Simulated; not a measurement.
# Single-point calculation, with input and output: C3H8P

The run: single-point calculation of C3H8P, multiplicity 2. Method and program: HF/def2-SVP, UHF.

The geometry was optimised with B3LYP/def2-SVP.

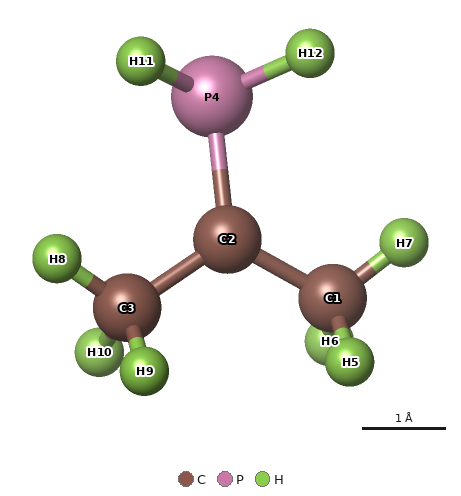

The input geometry (ball-and-stick view, seen at a tilt; atoms are numbered from 1 in the order of the input). Bond lengths as drawn: C–C 1.50 Å, C–H 1.10 to 1.11 Å, C–P 1.81 Å and H–P 1.43 Å.

Input
```yaml
crystal:
  periodic: [false, false, false]
  atoms:
    - {symbol: C, position_ang: [-0.758644, 0.613983, -1.224101]}
    - {symbol: C, position_ang: [-0.061194, 0.602590, 0.103247]}
    - {symbol: C, position_ang: [1.430847, 0.752046, 0.113439]}
    - {symbol: P, position_ang: [-0.895502, -0.119826, 1.542398]}
    - {symbol: H, position_ang: [-0.447179, 1.490827, -1.821323]}
    - {symbol: H, position_ang: [-0.509570, -0.278503, -1.836374]}
    - {symbol: H, position_ang: [-1.856034, 0.645268, -1.130404]}
    - {symbol: H, position_ang: [1.841408, 0.875174, 1.128553]}
    - {symbol: H, position_ang: [1.738925, 1.630968, -0.482872]}
    - {symbol: H, position_ang: [1.942991, -0.122348, -0.341410]}
    - {symbol: H, position_ang: [-0.330362, 0.702267, 2.568820]}
    - {symbol: H, position_ang: [-2.134386, 0.593475, 1.468027]}
basis:
  gaussian:
    orbitals: def2-SVP
magnetization:
  spin_polarized: true
  initial_magnetization: 1
hamiltonian:
  xc: hf
```

Hardware: 8 threads of Arm Neoverse V2, 24 GiB of memory available, shared host.

Launched with:
```bash
dft run run.yaml --threads 8 --pin off --max-ram 17400MiB --events-out events.jsonl --progress --plain --runs-dir runs
```

Log
```
Functional definition: HF
  name "HF"
  exchange = exact_x
  correlation = 0
1018 factors; integrals over basis functions are off by at most 1.6e-3 eV
mean field evaluation 1: about -12480.4245 eV, gradient 2.0e1 eV
mean field evaluation 2: about -12480.4292 eV, gradient 2.0e1 eV
mean field evaluation 4: about -12483.4266 eV, gradient 3.0e0 eV
mean field evaluation 8: about -12483.5539 eV, gradient 2.0e-1 eV
mean field -12483.55513627 eV, -458.7621896005 hartree, gradient 2.3e-5 eV, S^2 0.767772; 0 other end points of the search recorded, 0 dependent functions left out
reference -12483.55513627 eV, -458.7621896005 hartree; 21, 20 occupied and 79, 80 virtual orbitals, 1018 factors
Total energy: -12483.55513627 eV, -458.7621896005 hartree
```

Results in brief

| quantity | value |
| --- | --- |
| outcome | converged |
| total energy | −458.762190 hartree |
| basis functions | 100 |
| ⟨S²⟩ | 0.768 |
| SCF solution under orbital rotations | stable |
| peak memory | 0.21 GiB |

Timing: the run behind this (12 atoms in its input) took 0.4 s (wall time) on 8 threads of Arm Neoverse V2. The machine was shared, and the program was a development build.
